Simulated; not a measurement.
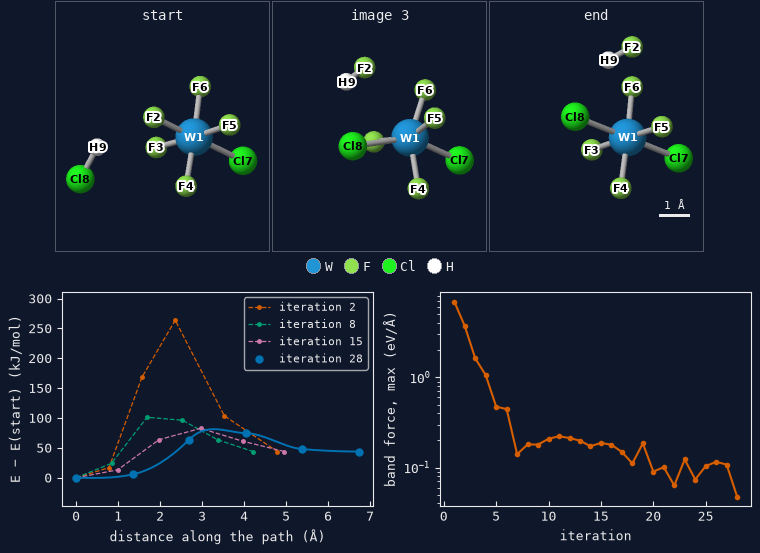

A search for the minimum-energy path of WHCl₂F₅, made up at the start of WClF5 and HCl by the nudged elastic band. Images are numbered from 0 (start) to 5 (end). The plot follows the band through its iterations. The picture is a ball-and-stick view, seen at a tilt.

Level of theory: RKS PBE-D4/def2-SVP. Run with 4 movable images; no climbing image; force threshold 0.05 eV/Å; iteration limit 60; starting path through a guess of the saddle point.

Judge this run.

Answer. The run is converged, with reservations. The band converged in 28 iterations. The largest component of the band force went from 7 to 0.048 eV/Å. No image climbed, so unless symmetry puts the highest image on the saddle point, the true maximum along this path can be higher. The first iteration put the highest image at 493.7 kJ/mol. Forward barrier 74.7 kJ/mol, backward barrier 30.8 kJ/mol, with image 3 at the top; the reaction energy is +43.9 kJ/mol.

Limits of the set-up: the start holds two separate molecules, 2.2 Å apart at their closest, whose relative position is a soft coordinate.

The run took 4.3 min on 4 threads of Arm Neoverse V2, on a shared host, peak memory 0.25 GiB.
